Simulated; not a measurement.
# NbAs2: one candidate structure

Where does NbAs2 go from the start given, 2H molybdenite type (P6_3/mmc, No. 194)?

Program: an electronic-structure code. Level of theory: DFT PBE, scalar-relativistic, plane waves, PAW. These are calculated values, not measurements.

**1. The starting structure**

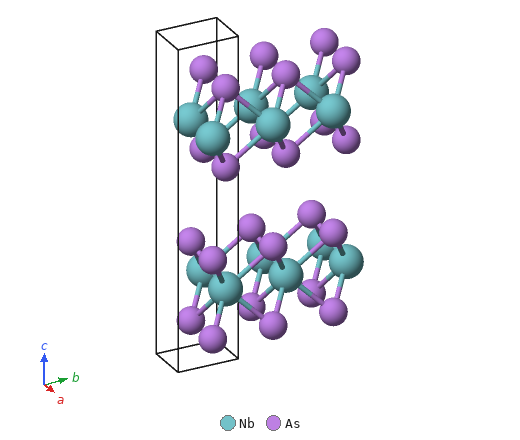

Start, viewed slightly off an axis; niobium teal, arsenic purple. 2×3×1 cells are drawn.

Structure file:

```xyz
6
Lattice="3.1421 0.0000 0.0000 -1.5711 2.7212 0.0000 0.0000 0.0000 12.2216" Properties=species:S:1:pos:R:3 pbc="T T T"
Nb    0.0000    1.8141    3.0554
Nb    1.5711    0.9071    9.1662
As    0.0000    1.8141    7.6691
As    1.5711    0.9071    1.5583
As    0.0000    1.8141   10.6634
As    1.5711    0.9071    4.5526
```

**2. Probe: one point at the start**

input.yaml reads:

```yaml
crystal:
  lattice:
    - [3.1421338617, 0.0, 0.0]
    - [-1.5710669309, 2.7211677463, 0.0]
    - [0.0, 0.0, 12.2216122289]
  atoms:
    - { symbol: Nb, position: [0.3333333333, 0.6666666667, 0.25] }
    - { symbol: Nb, position: [0.6666666667, 0.3333333333, 0.75] }
    - { symbol: As, position: [0.3333333333, 0.6666666667, 0.6275] }
    - { symbol: As, position: [0.6666666667, 0.3333333333, 0.1275] }
    - { symbol: As, position: [0.3333333333, 0.6666666667, 0.8725] }
    - { symbol: As, position: [0.6666666667, 0.3333333333, 0.3725] }
basis:
  ecutwfc: 420
kpoints:
  mp_grid: { grid: [6, 6, 2] }
hamiltonian:
  xc: pbe
scf:
  occupations: { method: gaussian, width: 0.1 }
  lower_state_search: "off"
output:
  forces: true
  stress: true
  eigenvalues: true
```

Command:

```console
$ dft run input.yaml --threads 1 --pin off --max-ram 2560MiB --backend cpu --events-out ev --progress --plain --runs-dir out
```

Output, cut to the lines that bear on the results:

```text
Warning: RAYON_NUM_THREADS=1 ignored (pool sized by the plan → 1); use --threads N
[...]
Pseudopotentials: kind: paw
Pseudopotential: Nb, paw, valence charge 13, recommended cutoff 420 eV (normal), Nb.paw
Pseudopotential: As, paw, valence charge 15, recommended cutoff 420 eV (normal), As.paw
Functional definition: PBE
[...]
Crystal: 6 atoms, lattice volume = 104.498 Å³
Basis set: ecut = 420 eV, 2009 PW (Γ), exchange–correlation on 48×48×180 points (8 copies of the dense FFT grid, shifted against one another)
Bands: 52, of which v1, the nominal top of the filled ones, is band 43 counted from 1 (42 counted from 0)
Symmetry: 24 space group operations
Space group: P63/mmc (ITA 194), of the structure as read, at distance tolerance 4.7e-5 Å
[...]
SCF converged after 8 iterations
Free energy (F): -28524.004912 eV
[...]
E sigma→0 (E₀):  -28523.986221 eV
Entropy (-TS):   -0.037381 eV (-6.230 meV/atom)
Fermi energy:    14.874574 eV
[...]
--- Forces (eV/Å), atoms counted from 1 ---
  atom   1  Nb    -0.00000000    -0.00000000     0.00000000
  atom   2  Nb     0.00000000     0.00000000     0.00000000
  atom   3  As    -0.00000000     0.00000000    -6.34106943
  atom   4  As     0.00000000    -0.00000000    -6.34106943
  atom   5  As    -0.00000000     0.00000000     6.34106943
  atom   6  As     0.00000000    -0.00000000     6.34106943
[...]
--- Stress (GPa, compression-positive) ---
       49.162691       0.000000       0.000000
        0.000000      49.162691       0.000000
        0.000000       0.000000      56.286820
  P = ⅓ Tr σ = 51.5374 GPa (515.374 kbar)
--- Band table (eV; the first three rows and the last of 14) ---
[...]
```

Wall time 9.1 s (1 thread of Arm Neoverse N1, shared host); peak memory 0.39 GiB.

Read-out: pressure 51.5 GPa, largest force 6.34 eV/Å, gap on this mesh none (metal). Stress or forces are large, so a loose relaxation on a coarse mesh comes first.

[end of part 1 of 3]
